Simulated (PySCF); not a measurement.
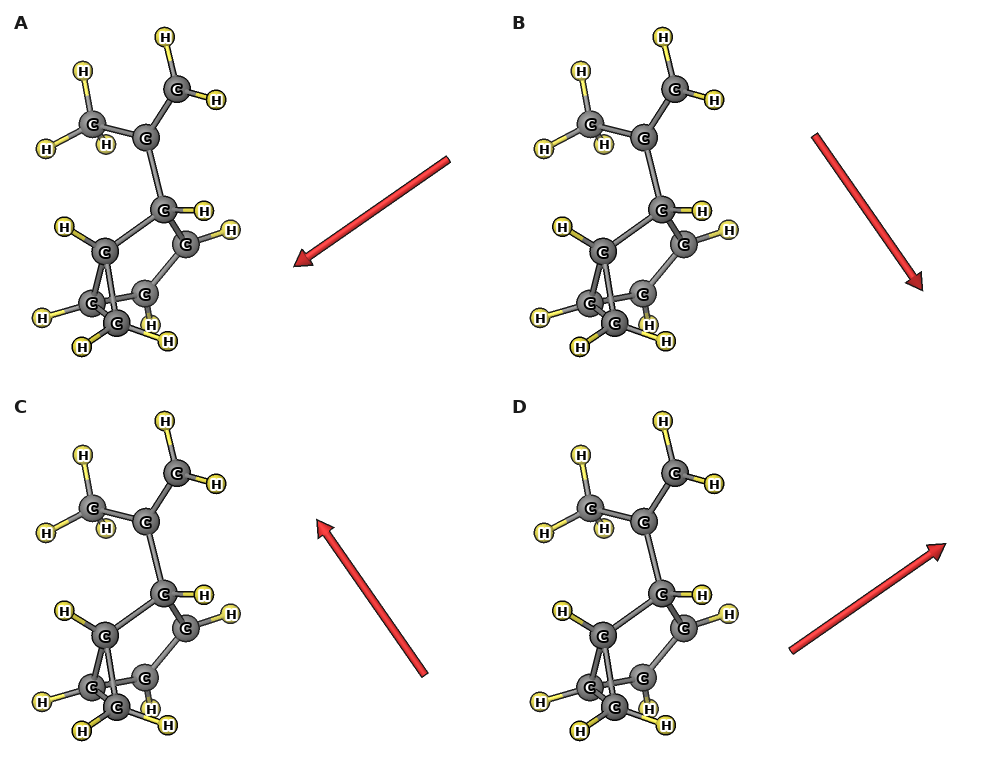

The same molecule four times, each with an arrow. The geometry was computed by an optimisation with PBE0-D3(BJ)/def2-SVP. No frequency run is at hand to confirm it as a minimum. Level of theory: PBE0/pcSseg-1 in dichloromethane (IEF-PCM) (PySCF 2.14.0).

> Which arrow points along the dipole moment, from the negative to the positive end?

A. The dipole moment is 0.77 D.

The PBE0/pcSseg-1 NMR shielding run behind this (21 atoms in its input) took 33 s of wall time on one thread (processor not recorded).
